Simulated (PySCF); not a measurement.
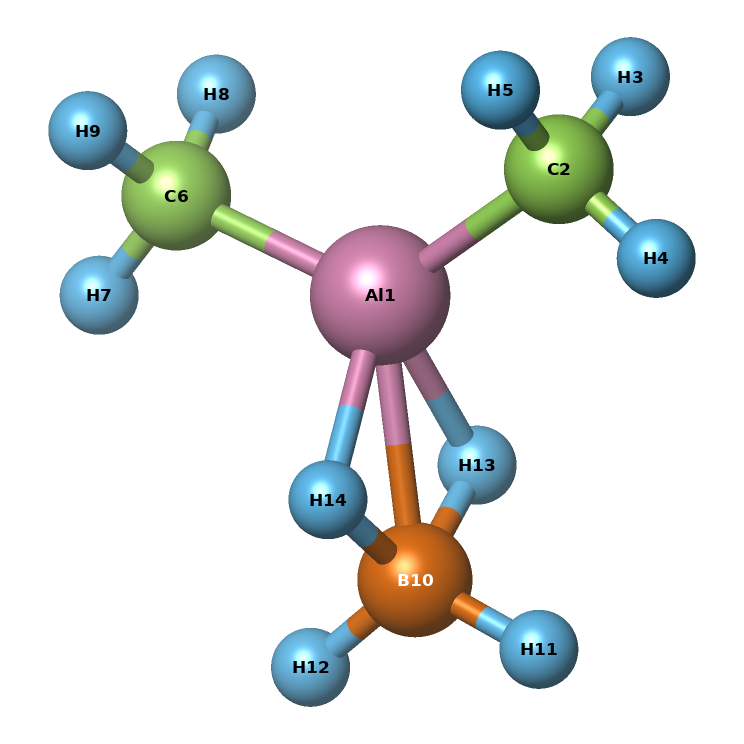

The geometry was computed by an optimisation with PBE0-D3(BJ)/def2-SVP. No frequency run is at hand to confirm it as a minimum. Method: delta-SCF UKS SCAN, pcX-2 on the ionised atom (unc-x2c-TZVPall on a metal), pcseg-1 elsewhere, spin-free X2C (PySCF 2.14.0).

Give the core-electron binding energies (to vacuum; p and d levels without spin–orbit splitting) of Al1 1s, Al1 2p, C2 1s, B10 1s.

```
atom  level  binding energy (eV)
 Al1     1s               1566.8
 Al1     2p                 80.4
  C2     1s                289.9
 B10     1s                194.9
```

Time and hardware: the PySCF run behind this (14 atoms in its input) needed 22 s (wall time) on one thread of Arm Neoverse V1, with a peak memory of 0.48 GiB. The host was shared with other jobs.
